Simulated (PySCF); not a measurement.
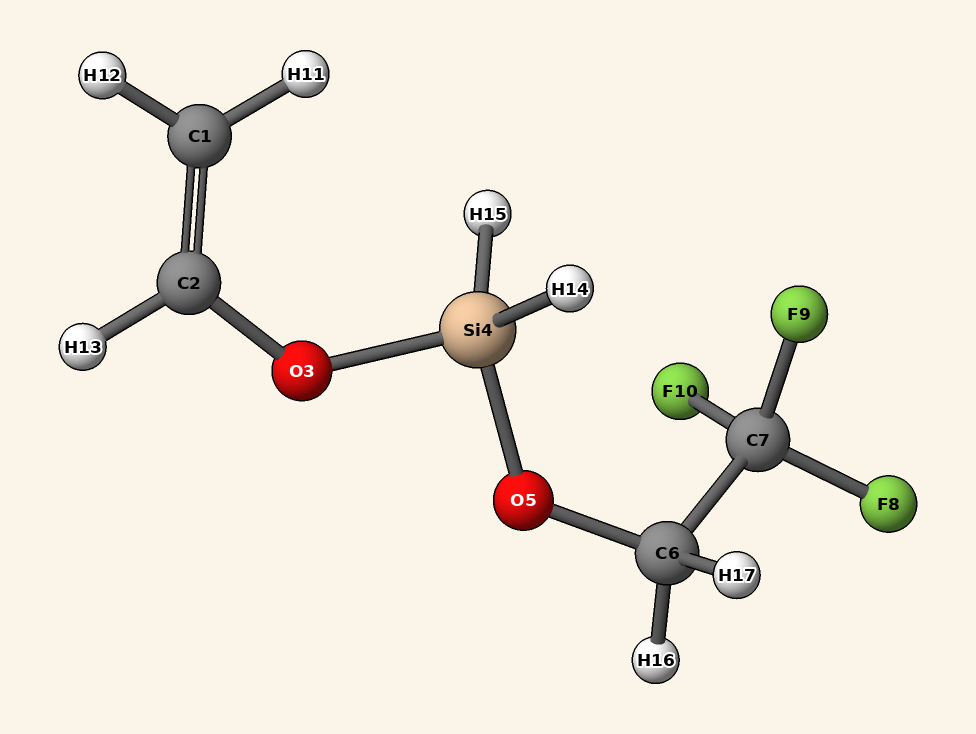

The questions are on Hirshfeld charges. The computed structure is the end point of a GFN2-xTB optimisation. No frequency run is at hand to confirm it as a minimum. Method: PBE0/pcSseg-1, gas phase (PySCF 2.14.0).

Which atom carries the highest charge (most positive or least negative)?

Si4 (0.43 e).

And the lowest?

O5 (−0.22 e).

List the Hirshfeld charges.

```json
{"atom": "C1", "value (e)": "−0.15"}
{"atom": "C2", "value (e)": "0.04"}
{"atom": "O3", "value (e)": "−0.19"}
{"atom": "Si4", "value (e)": "0.43"}
{"atom": "O5", "value (e)": "−0.22"}
{"atom": "C6", "value (e)": "−0.01"}
{"atom": "C7", "value (e)": "0.26"}
{"atom": "F8", "value (e)": "−0.09"}
{"atom": "F9", "value (e)": "−0.07"}
{"atom": "F10", "value (e)": "−0.08"}
{"atom": "H11", "value (e)": "0.04"}
{"atom": "H12", "value (e)": "0.05"}
{"atom": "H13", "value (e)": "0.06"}
{"atom": "H14", "value (e)": "−0.08"}
{"atom": "H15", "value (e)": "−0.08"}
{"atom": "H16", "value (e)": "0.06"}
{"atom": "H17", "value (e)": "0.05"}
```

The geometry is semi-empirical. Around Si such bond lengths and angles can be off by a tenth of an ångström or more and by several degrees, and values that hang on the shape move with them.

Timing: the PBE0/pcSseg-1 NMR shielding run behind this (17 atoms in its input) took 40 s (wall time) on one thread (processor not recorded).
